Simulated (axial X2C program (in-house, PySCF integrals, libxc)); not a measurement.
**Relativistic diatomic calculation for HsO⁺**

- system: HsO⁺, single determinant with M_S = 3/2 and |Λ| = 1.
- method: r2SCAN, spin-free X2C-1e, Hs dyall-v3z, O dyall-v3z (cores contracted) (axial X2C program (in-house, PySCF integrals, libxc))

## Input
```
{"zs": [108, 8], "q": 1, "bas": ["dyall-v3z", "dyall-v3z"], "levels": ["PBE0", "HF", "r2SCAN", "TPSSh"], "cc": false, "r0": 1.82, "npts": 10, "nst": 2, "ntry": 6}
```

The line is the task of a batch: nuclear charges, charge, bases, the levels to run, a first guess of the distance and further settings. This report covers r2SCAN without spin-orbit coupling. The log is that of the reference distance 1.659 Å.

Launched within a batch (the task file carries these settings):
```bash
python <driver script> task.json out
```

## The program's output
```
spin-free X2C-1e  r2SCAN
basis functions 241  fitting functions 1181  grid points 5076
iter        total energy     max residual
   1     -42690.028318914     8.71e-01
   2     -42690.034040583     6.35e-03
   3     -42690.034267369     4.46e-02
   4     -42690.034349131     3.66e-02
   5     -42690.034368906     6.39e-03
   6     -42690.034371084     1.71e-03
   7     -42690.034371243     6.97e-04
   8     -42690.034371261     4.99e-05
   9     -42690.034371263     5.39e-05
  10     -42690.034371263     1.16e-05
converged
one-electron -58046.53364831  Coulomb 15754.04034288  exact exchange 0.00000000  xc functional -673.13426068  nuclear repulsion 275.59319484
```

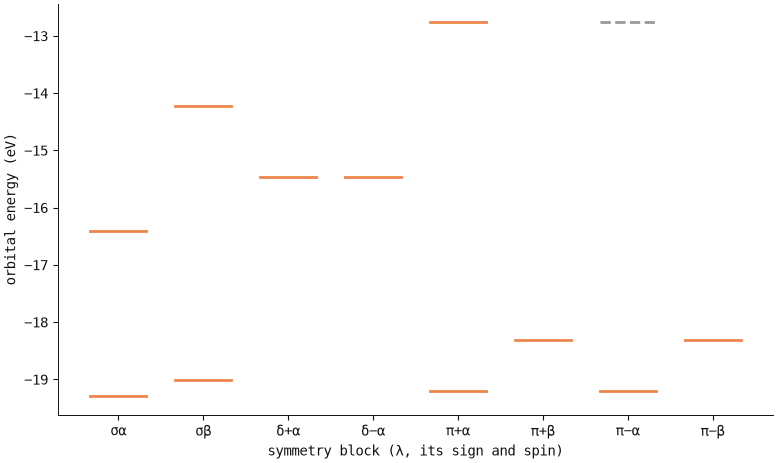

Orbital energies near the frontier at 1.66 Å, filled (solid) and empty (dashed); a label such as π−α means λ = −1 and α spin. The highest filled orbital (π+α; 53 % Hs d, 32 % O p) lies at −12.77 eV, the lowest empty one (π−α; 53 % Hs d, 32 % O p) at −12.77 eV.

## What the run reported

```
                    quantity                                                                 value
                     outcome                           not converged in a step after the SCF shown
largest ⟨S²⟩ along the curve                                                                  3.78
                    hardware  1 thread of Arm Neoverse N1, 98 GiB of memory available, shared host
                   wall time                                                                 6.1 s
                 peak memory                                                              0.45 GiB
```

## What went wrong

The SCF whose log is shown converged, but a later step did not. The run therefore gave no full result.
